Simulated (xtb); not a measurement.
Geometry relaxation of Si2H5O2F (part 1 of 4)

Si2H5O2F, SMILES O[SiH2]O[SiH2]F, computed with GFN2-xTB (xtb 6.7.1).

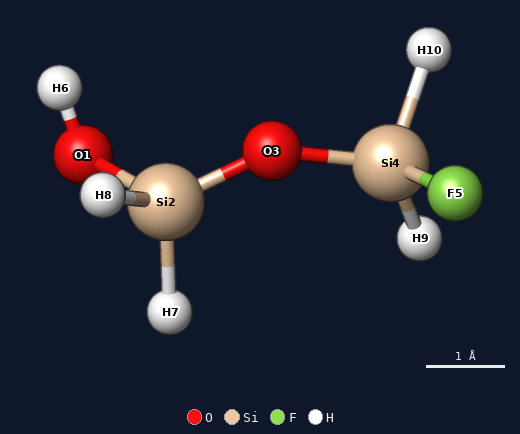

**Figure 1.** The starting structure (ball-and-stick view, seen at a tilt; atoms are numbered from 1 in the order of the input). Bond lengths as drawn: F–Si 1.63 Å, H–O 0.93 Å, H–Si 1.46 to 1.59 Å and O–Si 1.53 to 1.77 Å.

## Results in brief

| quantity | value |
| --- | --- |
| outcome | converged |
| electrons treated | 32 |
| total energy | −19.109655 hartree |
| dispersion energy | −0.005774 hartree |
| basis functions | 37 |
| HOMO | −11.33 eV |
| LUMO | −5.08 eV |
| dipole moment | 2.07 D |
| hardware | 1 thread of Intel Xeon @ 2.70GHz, 189 GiB of memory available, shared host |
| peak memory | 0.072 GiB |

## Notes

Settings noted for this run: method = gfn2-xtb; task = optimise; opt_level = loose; x = {}; partner = base. These settings are looser than, or depart from, a standard set-up, so the numbers are not reference values for this system.

## Input (struc.tmol)
```
$coord
     -4.154260528810     -1.160518607655     -1.612522199404  o
     -1.823264456823     -1.220347336761      0.786201656889  si
      0.205262051657      0.800317911040      0.437244830716  o
      3.030364813450      1.387984941276     -0.259761753091  si
      4.805611329446      1.582947985554      2.241385259157  f
     -5.236903522869      0.221022367536     -1.501727556718  h
     -0.851246030099     -3.851488609122      0.123380218677  h
     -3.296287073707     -1.241342194005      3.107862481821  h
      4.280532028457     -0.383708889605     -1.993075246382  h
      2.976261954502      4.167564200727     -1.422831491014  h
$end
```

## File .CHRG
```
0
```

## File .UHF
```
0
```

Run as:
```bash
xtb struc.tmol -o loose > run.log 2> xtb.err
```

## The program's output
```
* xtb version 6.7.1
   ID    Z sym.   atoms
    1    8 o      1, 3
    2   14 si     2, 4
    3    9 f      5
    4    1 h      6-10

           -------------------------------------------------
          |                Calculation Setup                |
           -------------------------------------------------

          program call               : xtb struc.tmol -o loose
          coordinate file            : struc.tmol
          omp threads                :                     1

molecular fragmentation (1/2 indicates fragments):
1111111212
# atoms in fragment 1/2:     8     2
 fragment masses (1/2) :      110.19        2.02
CMA distance (Bohr)    :   1.517
constraining FC (au)   :  0.0500

           -------------------------------------------------
          |                 G F N 2 - x T B                 |
           -------------------------------------------------

      * Hamiltonian:
        H0-scaling (s, p, d)           1.850000    2.230000    2.230000
        zeta-weighting                 0.500000
      * Dispersion:
        s8                             2.700000
        a1                             0.520000
        a2                             5.000000
        s9                             5.000000
      * Repulsion:
        kExp                           1.500000    1.000000
        rExp                           1.000000
      * Coulomb:
        alpha                          2.000000
        third order                    shell-resolved
        anisotropic                    true
        a3                             3.000000
        a5                             4.000000
        cn-shift                       1.200000
        cn-exp                         4.000000
        max-rad                        5.000000

          ...................................................
          :                      SETUP                      :
          :.................................................:
          :  # basis functions                  37          :
          :  # atomic orbitals                  35          :
          :  # shells                           17          :
          :  # electrons                        32          :
          :  max. iterations                   250          :
          :  Hamiltonian                  GFN2-xTB          :
          :  restarted?                      false          :
          :  GBSA solvation                  false          :
          :  PC potential                    false          :
          :  electronic temp.          300.0000000     K    :
          :  accuracy                    1.0000000          :
          :  -> integral cutoff          0.2500000E+02      :
          :  -> integral neglect         0.1000000E-07      :
          :  -> SCF convergence          0.1000000E-05 Eh   :
          :  -> wf. convergence          0.1000000E-03 e    :
          :  Broyden damping             0.4000000          :
          :  net charge                          0          :
          :  unpaired electrons                  0          :
          ...................................................

 iter      E             dE          RMSdq      gap      omega  full diag
   1    -19.0758138 -0.190758E+02  0.897E+00    7.36       0.0  T
   2    -19.1837448 -0.107931E+00  0.526E+00    6.17       1.0  T
   3    -19.1907314 -0.698662E-02  0.269E+00    6.08       1.0  T
   4    -19.1912460 -0.514626E-03  0.116E+00    5.87       1.0  T
   5    -19.1904767  0.769389E-03  0.619E-01    6.09       1.0  T
   6    -19.1922752 -0.179855E-02  0.137E-01    5.96       1.0  T
   7    -19.1922804 -0.522642E-05  0.365E-02    5.97       1.0  T
   8    -19.1922826 -0.219667E-05  0.250E-02    5.97       1.3  T
   9    -19.1922839 -0.129200E-05  0.113E-02    5.97       2.8  T
  10    -19.1922840 -0.915524E-07  0.531E-03    5.97       6.0  T
  11    -19.1922841 -0.118398E-06  0.200E-03    5.97      15.8  T
  12    -19.1922841 -0.176133E-07  0.492E-04    5.97      64.3  T
  13    -19.1922841 -0.335138E-09  0.125E-04    5.97     253.6  T

   *** convergence criteria satisfied after 13 iterations ***

         #    Occupation            Energy/Eh            Energy/eV
      -------------------------------------------------------------
         1        2.0000           -0.8639468             -23.5092
       ...           ...                  ...                  ...
        10        2.0000           -0.5139474             -13.9852
        11        2.0000           -0.5106914             -13.8966
        12        2.0000           -0.4873970             -13.2627
        13        2.0000           -0.4586176             -12.4796
        14        2.0000           -0.4498655             -12.2415
        15        2.0000           -0.4327832             -11.7766
        16        2.0000           -0.4227396             -11.5033 (HOMO)
        17                         -0.2033899              -5.5345 (LUMO)
        18                         -0.1875208              -5.1027
        19                         -0.1758141              -4.7841
        20                         -0.1655966              -4.5061
        21                         -0.1223115              -3.3283
       ...                                ...                  ...
        35                          1.1222250              30.5373
      -------------------------------------------------------------
                  HL-Gap            0.2193497 Eh            5.9688 eV
             Fermi-level           -0.3130647 Eh           -8.5189 eV

 SCC (total)                   0 d,  0 h,  0 min,  0.008 sec
 SCC setup                      ...        0 min,  0.000 sec (  1.223%)
 Dispersion                     ...        0 min,  0.000 sec (  0.471%)
 classical contributions        ...        0 min,  0.000 sec (  0.191%)
 integral evaluation            ...        0 min,  0.001 sec ( 15.486%)
 iterations                     ...        0 min,  0.004 sec ( 50.525%)
 molecular gradient             ...        0 min,  0.002 sec ( 30.740%)
 printout                       ...        0 min,  0.000 sec (  1.257%)

         :::::::::::::::::::::::::::::::::::::::::::::::::::::
         ::                     SUMMARY                     ::
         :::::::::::::::::::::::::::::::::::::::::::::::::::::
         :: total energy             -19.076813477720 Eh    ::
         :: gradient norm              0.182156181856 Eh/a0 ::
         :: HOMO-LUMO gap              5.968809168854 eV    ::
         ::.................................................::
         :: SCC energy               -19.192278157449 Eh    ::
         :: -> isotropic ES            0.086278841297 Eh    ::
         :: -> anisotropic ES         -0.000076637865 Eh    ::
         :: -> anisotropic XC         -0.002076668159 Eh    ::
         :: -> dispersion             -0.005717820596 Eh    ::
         :: repulsion energy           0.115464679728 Eh    ::
         :: add. restraining           0.000000000000 Eh    ::
         :: total charge               0.000000000000 e     ::
         :::::::::::::::::::::::::::::::::::::::::::::::::::::

      -----------------------------------------------------------
     |                   =====================                   |
     |                        A N C O P T                        |
     |                   =====================                   |
     |               Approximate Normal Coordinate               |
     |                Rational Function Optimizer                |
      -----------------------------------------------------------
      -----------------------------------------------------------
     |                   =====================                   |
     |                        A N C O P T                        |
     |                   =====================                   |
     |               Approximate Normal Coordinate               |
     |                Rational Function Optimizer                |
      -----------------------------------------------------------

          ...................................................
          :                      SETUP                      :
          :.................................................:
          :   optimization level             loose          :
          :   max. optcycles                   200          :
          :   ANC micro-cycles                  20          :
          :   degrees of freedom                24          :
          :.................................................:
          :   RF solver                   davidson          :
          :   write xtbopt.log                true          :
          :   linear?                        false          :
          :   energy convergence         0.5000000E-04 Eh   :
          :   grad. convergence          0.4000000E-02 Eh/α :
          :   maxmium RF displ.          1.0000000          :
          :   Hlow (freq-cutoff)         0.1000000E-01      :
          :   Hmax (freq-cutoff)         5.0000000          :
          :   S6 in model hess.         20.0000000          :
          ...................................................

generating ANC from exact Hessian ...
Using Lindh-Hessian (1995)
 Shifting diagonal of input Hessian by    1.0447562798684478E-002
 Lowest  eigenvalues of input Hessian
    0.010000    0.010228    0.000000    0.000000    0.000000    0.000000
    0.000000    0.000000    0.023086    0.026202    0.027122    0.028229
    0.033826    0.041349    0.051617    0.062339    0.085064    0.098055
 Highest eigenvalues
    0.765812    0.921971    1.289660    1.455930    1.632373    2.769059

........................................................................
.............................. CYCLE    1 ..............................
........................................................................

 iter      E             dE          RMSdq      gap      omega  full diag
   1    -19.1922841 -0.191923E+02  0.889E-05    5.97       0.0  T
   2    -19.1922841 -0.290186E-10  0.307E-05    5.97    1029.0  T
   3    -19.1922841 -0.408917E-11  0.186E-05    5.97    1697.4  T
     SCC iter.                  ...        0 min,  0.001 sec
     gradient                   ...        0 min,  0.002 sec
 * total energy  :   -19.0768135 Eh     change       -0.3690204E-10 Eh
   gradient norm :     0.1821553 Eh/α   predicted     0.0000000E+00 (-100.00%)
   displ. norm   :     0.2424243 α      lambda       -0.2930036E-01
   maximum displ.:     0.0935390 α      in ANC's #13, #18, #16, ...

........................................................................
.............................. CYCLE    2 ..............................
........................................................................

 iter      E             dE          RMSdq      gap      omega  full diag
   1    -19.2089143 -0.192089E+02  0.996E-01    6.14       0.0  T
   2    -19.2094382 -0.523889E-03  0.657E-01    6.17       1.0  T
   3    -19.2094638 -0.256540E-04  0.316E-01    6.19       1.0  T
   4    -19.2094652 -0.130560E-05  0.776E-02    6.19       1.0  T
   5    -19.2094704 -0.520278E-05  0.431E-02    6.20       1.0  T
   6    -19.2094716 -0.123483E-05  0.200E-02    6.19       1.6  T
   7    -19.2094718 -0.233228E-06  0.605E-03    6.20       5.2  T
   8    -19.2094719 -0.568853E-07  0.315E-03    6.20      10.0  T
   9    -19.2094719 -0.827829E-08  0.771E-04    6.20      41.0  T
  10    -19.2094719 -0.291045E-09  0.320E-04    6.20      98.9  T
     SCC iter.                  ...        0 min,  0.003 sec
     gradient                   ...        0 min,  0.002 sec
 * total energy  :   -19.0989331 Eh     change       -0.2211963E-01 Eh
   gradient norm :     0.0962541 Eh/α   predicted    -0.1551116E-01 ( -29.88%)
   displ. norm   :     0.2462770 α      lambda       -0.1606629E-01
   maximum displ.:     0.0834552 α      in ANC's #20, #8, #13, ...

........................................................................
.............................. CYCLE    3 ..............................
........................................................................

 iter      E             dE          RMSdq      gap      omega  full diag
   1    -19.2228982 -0.192229E+02  0.944E-01    6.22       0.0  T
   2    -19.2236017 -0.703522E-03  0.590E-01    6.26       1.0  T
   3    -19.2236283 -0.265124E-04  0.330E-01    6.27       1.0  T
   4    -19.2236288 -0.538899E-06  0.695E-02    6.28       1.0  T
   5    -19.2236330 -0.418097E-05  0.362E-02    6.28       1.0  T
   6    -19.2236334 -0.399608E-06  0.190E-02    6.28       1.7  T
   7    -19.2236336 -0.202646E-06  0.578E-03    6.28       5.5  T
   8    -19.2236336 -0.531585E-07  0.284E-03    6.28      11.1  T
   9    -19.2236336 -0.663652E-08  0.628E-04    6.28      50.3  T
  10    -19.2236336 -0.210061E-09  0.218E-04    6.28     145.1  T
     SCC iter.                  ...        0 min,  0.004 sec
     gradient                   ...        0 min,  0.002 sec
 * total energy  :   -19.1067165 Eh     change       -0.7783356E-02 Eh
   gradient norm :     0.0378832 Eh/α   predicted    -0.8520375E-02 (   9.47%)
   displ. norm   :     0.1659018 α      lambda       -0.3346632E-02
   maximum displ.:     0.0723402 α      in ANC's #5, #13, #3, ...

........................................................................
.............................. CYCLE    4 ..............................
........................................................................
```

Run time: the xtb run behind this (10 atoms in its input) took 0.14 s of wall time on one thread of Intel Xeon at 2.7 GHz. The machine was shared with other jobs, which can slow a run.
